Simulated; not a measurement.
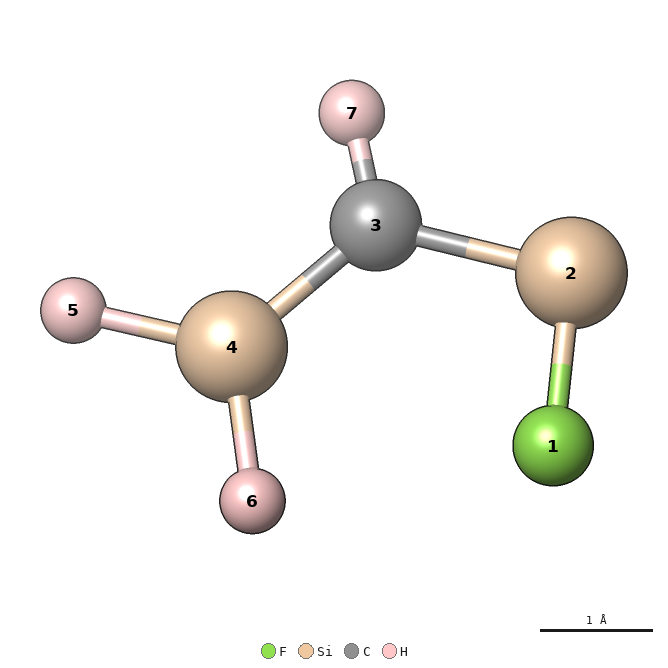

Orthographic view. Depth is shown by fading: the farther an atom, the more it takes the colour of the background. Computed geometry: PBE0-D4/def2-TZVP optimisation. No frequency run is at hand to confirm it as a minimum.

Give the geometry as a Z-matrix, atoms in numerical order, with these reference atoms: 2 to 1; 3 to 2, 1; 4 to 3, 2, 1; 5 to 4, 3, 2; 6 to 4, 5, 3; 7 to 3, 4, 6.

```
F  
Si   1   1.633
C    2   1.842   1   100.3
Si   3   1.711   2   123.7   1     0.0
H    4   1.484   3   124.5   2   180.0
H    4   1.475   5   112.6   3   180.0
H    3   1.088   4   118.7   6  -179.9
```

Cost: the PBE0-D4/def2-TZVP run behind this (7 atoms in its input) took 8 s of wall time on 2 threads of AMD EPYC 9R45. The host was shared, so the time is rough. The program was a development build.
